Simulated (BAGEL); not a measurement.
**BrH3OSi2 (SMILES [SiH3]O[Si]Br): an attempt with BAGEL**

Aim: a geometry optimisation of BrH3OSi2.

The calculation is run with BAGEL 1.2.2.

### Step 1. The molecule

BrH3OSi2 has 7 atoms, charge 0, and is taken as a singlet. SMILES: `[SiH3]O[Si]Br`. The shape was changed from the relaxed one by the stated rule. The run starts from this shape.

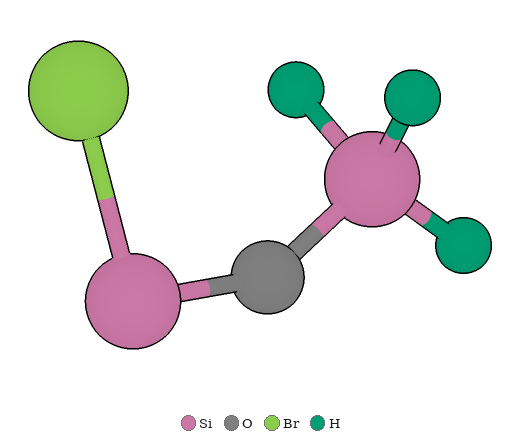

The structure, seen from a chosen angle (silicon pink, oxygen grey, bromine green, hydrogen teal).

### Step 2. The job

The input, job.json:

```json
{ "bagel": [

{
  "title": "molecule",
  "basis": "6-31g.json",
  "df_basis": "svp-jkfit",
  "geometry": [
    { "atom": "Si", "xyz": [     0.47506770,     1.84505111,     0.29884885 ] },
    { "atom": "O", "xyz": [     1.34301135,    -1.04341228,     0.85976492 ] },
    { "atom": "Si", "xyz": [     0.62772544,    -4.19809840,     0.82732021 ] },
    { "atom": "Br", "xyz": [    -3.27671518,    -4.02985041,    -1.18799523 ] },
    { "atom": "H", "xyz": [    -0.01577354,     1.92977887,    -2.56396718 ] },
    { "atom": "H", "xyz": [    -1.96769622,     2.21332094,     1.34471021 ] },
    { "atom": "H", "xyz": [     2.45764930,     3.55114499,     0.90278642 ] }
  ]
},

{ "title": "hf" },

{
  "title": "optimize",
  "target": 1,
  "redundant": true,
  "maxiter": 3,
  "method": [
    {
      "title": "casscf",
      "nstate": 2,
      "nact": 4,
      "nclosed": 35,
      "maxiter": 200,
      "natocc": true
    }
  ]
}

]}
```

The basis set 6-31G is read from a file made from the Basis Set Exchange's data (not shown).

Run with:

```bash
$ BAGEL_NUM_THREADS=1 BAGEL job.json > job.out
```

Log:

```text
* using 1 threads per process

  ===============================================================
  ===============================================================

  *** Geometry ***

  { "atom" : "Si", "xyz" : [      0.475068,      1.845051,      0.298849 ] },
  { "atom" : "O", "xyz" : [      1.343011,     -1.043412,      0.859765 ] },
  { "atom" : "Si", "xyz" : [      0.627725,     -4.198098,      0.827320 ] },
  { "atom" : "Br", "xyz" : [     -3.276715,     -4.029850,     -1.187995 ] },
  { "atom" : "H", "xyz" : [     -0.015774,      1.929779,     -2.563967 ] },
  { "atom" : "H", "xyz" : [     -1.967696,      2.213321,      1.344710 ] },
  { "atom" : "H", "xyz" : [      2.457649,      3.551145,      0.902786 ] },

  Number of auxiliary basis functions:      653

  Since a DF basis is specified, we compute 2- and 3-index integrals:
    o Being stored without compression. Storage requirement is 0.024 GB

  Number of basis functions:       68
  Number of electrons      :       74

    * METHOD: MOLECULE                             0.33

  *** RHF ***

  === Nuclear Repulsion ===
   371.8407971630

      * DIIS with orbital gradients will be used.

[... 6 lines left out ...]
    * SCF iteration converged.
[... 1 line left out ...]
    * Permanent dipole moment:
[... 40 lines left out ...]
    * Permanent dipole moment: Relaxed
[... 20 lines left out ...]
    o Atom   4
        x         -0.0039280105
        y         -0.0056893048
        z         -0.0103102365
    o Atom   5
        x          0.0237618262
        y         -0.0122266071
        z         -0.0198262079
    o Atom   6
        x         -0.0154638756
        y         -0.0204654388
        z         -0.0113311216
  * Gradient computed with                              9.15

  === Convergence status ===

                         Maximum     Tolerance   Converged?
  * Gradient            0.060226      0.000300           No
  * Displacement        0.199075      0.001200           No
  * Energy change   -3226.328313      0.000001           No

  *** Geometry optimization started ***
     iter         energy               grad rms       time

      1      -3226.32831264          0.02752845       14.99
      2      -3226.33733163          0.02205990       11.53

  *** Geometry ***

  { "atom" : "Si", "xyz" : [      0.524011,      1.968688,      0.315285 ] },
  { "atom" : "O", "xyz" : [      1.350564,     -0.990056,      0.860484 ] },
  { "atom" : "Si", "xyz" : [      0.653731,     -4.138807,      0.831117 ] },
  { "atom" : "Br", "xyz" : [     -3.313833,     -4.128468,     -1.199854 ] },
  { "atom" : "H", "xyz" : [      0.039136,      2.117947,     -2.535646 ] },
  { "atom" : "H", "xyz" : [     -1.931043,      2.392635,      1.391505 ] },
  { "atom" : "H", "xyz" : [      2.555493,      3.647418,      0.953714 ] },

    * METHOD: OPTIMIZE                            26.53

  ===============================================================
```

Run time: 29 s. Hardware: 1 thread of Intel Xeon 6975P-C (Granite Rapids), shared host; peak memory 0.25 GiB.

### Step 3. Diagnosis

The run stopped without converging.

The fault: the iteration cap is too low for convergence. To mend it: opt max iter 40 in place of 3.
